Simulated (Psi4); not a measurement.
# Single-point calculation of HF

The run: single-point calculation of HF, SMILES F. Method and program: MN15/cc-pVTZ, RKS (Psi4 1.11).

The geometry comes from this level: PBE0-D4/def2-TZVP.

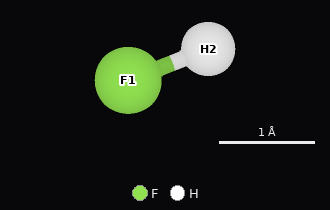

*The structure (ball-and-stick view, seen at an oblique angle; atoms are numbered from 1 in the order of the input).*

Bond lengths as drawn: F–H 0.92 Å.

Input file (input.in):
```
memory 1600 mb

molecule {
  0 1
  F     -0.390000     0.144600    -0.196400
  H      0.390000    -0.144600     0.196400
  symmetry c1
}

set {
  basis cc-pVTZ
  reference rks
  puream true
  scf_type df
  dft_radial_points 99
  dft_spherical_points 590
  df_basis_scf def2-universal-jfit
}

energy('mn15')
print_variables()
```

Launched with:
```bash
psi4 -n 1 input.in input.out
```

Output:
```
Psi4 1.11 release

   => Loading Basis Set <=

    Name: CC-PVTZ
    Role: ORBITAL
    Keyword: BASIS

         ---------------------------------------------------------
                                   SCF
                              RKS Reference
                        1 Threads,   1525 MiB Core
         ---------------------------------------------------------

  ==> Geometry <==

    Molecular point group: c1
    Full point group: C_inf_v

    Geometry (in Angstrom), charge = 0, multiplicity = 1:

       Center              X                  Y                   Z               Mass
    ------------   -----------------  -----------------  -----------------  -----------------
         F            0.000000000000    -0.000000000000    -0.046343560919    18.998403162730
         H           -0.000000000000     0.000000000000     0.873617568695     1.007825032230

  Running in c1 symmetry.

  Rotational constants: A = ************  B =     20.81232  C =     20.81232 [cm^-1]
  Rotational constants: A = ************  B = 623937.69066  C = 623937.69066 [MHz]
  Nuclear repulsion =    5.176952311050555

  Charge       = 0
  Multiplicity = 1
  Electrons    = 10
  Nalpha       = 5
  Nbeta        = 5

  ==> Algorithm <==

  SCF Algorithm Type is DF.
  DIIS enabled.
  MOM disabled.
  Fractional occupation disabled.
  Guess Type is SAD.
  Energy threshold   = 1.00e-06
  Density threshold  = 1.00e-06
  Integral threshold = 1.00e-12

  ==> Primary Basis <==

  Basis Set: CC-PVTZ
    Blend: CC-PVTZ
    Number of shells: 16
    Number of basis functions: 44
    Number of Cartesian functions: 50
    Spherical Harmonics?: true
    Max angular momentum: 3

  ==> DFT Potential <==

   => LibXC <=

    Version 7.1.2

   => Composite Functional: MN15 <=

   MN15 Hybrid Meta-GGA Exchange-Correlation Functional

    Deriv               =              1
    GGA                 =           TRUE
    Meta                =           TRUE

    Exchange Hybrid     =           TRUE
    MP2 Hybrid          =          FALSE

   => Exchange Functionals <=

    1.0000   XC_HYB_MGGA_X_MN15

   => Exact (HF) Exchange <=

    0.4400               HF

   => Correlation Functionals <=

    1.0000   XC_MGGA_C_MN15

   => LibXC Density Thresholds  <==

    XC_MGGA_C_MN15:  1.00E-15
    XC_HYB_MGGA_X_MN15:  1.00E-15

   => Molecular Quadrature <=

    Radial Scheme          =       TREUTLER
    Pruning Scheme         =           NONE
    Nuclear Scheme         =       TREUTLER

    Blocking Scheme        =         OCTREE
    BS radius alpha        =              1
    Pruning alpha          =              1
    Radial Points          =             99
    Spherical Points       =            590
    Total Points           =         114115
    Total Blocks           =            913
    Max Points             =            256
    Max Functions          =             44
    Weights Tolerance      =       1.00E-15

   => Loading Basis Set <=

    Name: DEF2-UNIVERSAL-JFIT
    Role: JKFIT
    Keyword: DF_BASIS_SCF

  ==> Integral Setup <==

  DFHelper Memory: AOs need 0.001 GiB; user supplied 0.773 GiB.
  SCF_SUBTYPE=INCORE selected. In-core MEM_DF algorithm will be used.
  Using in-core AOs.

  ==> MemDFJK: Density-Fitted J/K Matrices <==

    J tasked:                   Yes
    K tasked:                   Yes
    wK tasked:                   No
    Memory [MiB]:               791
    Algorithm:                 Core
    Schwarz Cutoff:           1E-12
    Mask sparsity (%):       0.0000
    Fitting Condition:        1E-10

   => Auxiliary Basis Set <=

  Basis Set: DEF2-UNIVERSAL-JFIT
    Blend: DEF2-UNIVERSAL-JFIT
    Number of shells: 20
    Number of basis functions: 60
    Number of Cartesian functions: 73
    Spherical Harmonics?: true
    Max angular momentum: 4

  Cached 100.0% of DFT collocation blocks in 0.345 [GiB].

  Minimum eigenvalue in the overlap matrix is 3.7992477239E-03.
  Reciprocal condition number of the overlap matrix is 9.7556522730E-04.
    Using symmetric orthogonalization.

  ==> Pre-Iterations <==

  SCF Guess: Superposition of Atomic Densities via on-the-fly atomic UHF (no occupation information).

   -------------------------
    Irrep   Nso     Nmo
   -------------------------
     A         44      44
   -------------------------
    Total      44      44
   -------------------------

  ==> Iterations <==

                           Total Energy        Delta E     RMS |[F,P]|

   @DF-RKS iter SAD:  -100.10691184482056   -1.00107e+02   0.00000e+00
   @DF-RKS iter   1:  -100.34145301001898   -2.34541e-01   1.00685e-02 ADIIS/DIIS
   @DF-RKS iter   2:  -100.31067962311386    3.07734e-02   1.33648e-02 ADIIS/DIIS
   @DF-RKS iter   3:  -100.39840919469074   -8.77296e-02   4.07260e-04 ADIIS/DIIS
   @DF-RKS iter   4:  -100.39848319480674   -7.40001e-05   7.35811e-05 DIIS
   @DF-RKS iter   5:  -100.39848587353839   -2.67873e-06   7.53211e-06 DIIS
   @DF-RKS iter   6:  -100.39848590786262   -3.43242e-08   1.22064e-06 DIIS
   @DF-RKS iter   7:  -100.39848590910856   -1.24594e-09   1.03713e-07 DIIS
  Energy and wave function converged.

  ==> Post-Iterations <==

   Electrons on quadrature grid:
      Ntotal   =   10.0000000037 ; deviation = 3.679e-09

    Orbital Energies [Eh]
    ---------------------

    Doubly Occupied:

       1A    -24.263410     2A     -1.224461     3A     -0.588272
       4A     -0.461030     5A     -0.461030

    Virtual:

       6A      0.084104     7A      0.434839     8A      0.694451
       9A      0.699118    10A      0.699118    11A      0.839766
      12A      0.839766    13A      1.246548    14A      1.377389
      15A      1.960369    16A      1.960369    17A      2.043626
      18A      2.254777    19A      2.254777    20A      2.856005
      21A      3.256036    22A      3.256036    23A      3.526598
      24A      3.526598    25A      3.889972    26A      3.923288
      27A      3.923288    28A      4.668793    29A      4.766342
      30A      4.766342    31A      5.671327    32A      6.791377
      33A      6.791377    34A      6.963919    35A      6.963919
      36A      7.736408    37A      7.736408    38A      7.750428
      39A      8.167533    40A      8.167535    41A      8.578308
      42A      8.578308    43A      8.886253    44A     11.407935

    Final Occupation by Irrep:
              A
    DOCC [     5 ]
    NA   [     5 ]
    NB   [     5 ]

  @DF-RKS Final Energy:  -100.39848590910856

   => Energetics <=

    Nuclear Repulsion Energy =              5.1769523110505551
    One-Electron Energy =                -150.6312718776652844
    Two-Electron Energy =                  51.2335244548746971
    DFT Exchange-Correlation Energy =      -6.1776907973685082
    Empirical Dispersion Energy =           0.0000000000000000
    VV10 Nonlocal Energy =                  0.0000000000000000
    Total Energy =                       -100.3984859091085582

Computation Completed

Properties will be evaluated at   0.000000,   0.000000,   0.000000 [a0]

Properties computed using the SCF density matrix

 Multipole Moments:

 ------------------------------------------------------------------------------------
     Multipole            Electronic (a.u.)      Nuclear  (a.u.)        Total (a.u.)
 ------------------------------------------------------------------------------------

 L = 1.  Multiply by 2.5417464519 to convert [e a0] to [Debye]
 Dipole X            :          0.0000000           -0.0000000            0.0000000
 Dipole Y            :         -0.0000000            0.0000000           -0.0000000
 Dipole Z            :         -0.1255942            0.8627082            0.7371140
 Magnitude           :                                                    0.7371140

 ------------------------------------------------------------------------------------

	total time  =          6 seconds =       0.10 minutes

  Variable Map:
  ----------------------------------------------------------------------------
  "CURRENT ENERGY"              =>    -100.398485909109
  "CURRENT REFERENCE ENERGY"    =>    -100.398485909109
  "DD SOLVATION ENERGY"         =>       0.000000000000
  "DFT FUNCTIONAL TOTAL ENERGY" =>    -100.398485909109
  "DFT TOTAL ENERGY"            =>    -100.398485909109
  "DFT VV10 ENERGY"             =>       0.000000000000
  "DFT XC ENERGY"               =>      -6.177690797369
  "GRID ELECTRONS ALPHA"        =>       5.000000001840
  "GRID ELECTRONS BETA"         =>       5.000000001840
  "GRID ELECTRONS TOTAL"        =>      10.000000003679
  "NUCLEAR REPULSION ENERGY"    =>       5.176952311051
  "ONE-ELECTRON ENERGY"         =>    -150.631271877665
  "PCM POLARIZATION ENERGY"     =>       0.000000000000
  "PE ENERGY"                   =>       0.000000000000
  "SCF ITERATION ENERGY"        =>    -100.398485909109
  "SCF ITERATIONS"              =>       7.000000000000
  "SCF TOTAL ENERGY"            =>    -100.398485909109
  "TWO-ELECTRON ENERGY"         =>      51.233524454875
  "XC GRID RADIAL POINTS"       =>      99.000000000000
  "XC GRID SPHERICAL POINTS"    =>     590.000000000000
  "XC GRID TOTAL POINTS"        =>  114115.000000000000

  Array Variable Map:
  ----------------------------------------------------------------------------
  "CURRENT DIPOLE"              =>       0.000000000000 ... 0.737113961672 1 by 3
  "SCF DIPOLE"                  =>       0.000000000000 ... 0.737113961672 1 by 3
  "SCF TOTAL ENERGIES"          =>    -100.106911844821 ... -100.398485909109 1 by 8

    Psi4 run time: 0:00:06.65
```

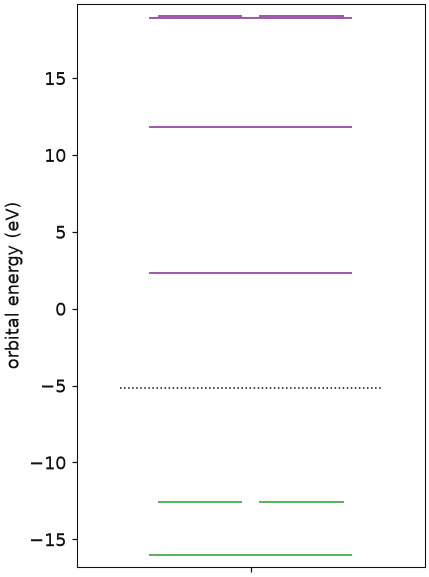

*Orbital energies near the frontier; the dotted line parts filled from empty levels, and levels within 0.02 eV of each other stand side by side.*

Highest filled −12.55 eV, lowest empty 2.29 eV, 14.84 eV apart.

Results in brief:

| quantity | value |
| --- | --- |
| outcome | converged |
| total energy | −100.398486 hartree |
| basis functions | 44 |
| HOMO | −12.55 eV |
| LUMO | 2.29 eV |
| dipole moment | 1.87 D |
| hardware | 1 thread of AMD EPYC (Zen 3), 176 GiB of memory available, shared host |
| wall time | 8.4 s |
| peak memory | 0.56 GiB |

Notes:

These settings are looser than, or depart from, a standard set-up, so the numbers are not reference values for this system. The record of the run, not the program, notes: Coulomb fitting set used for exchange.
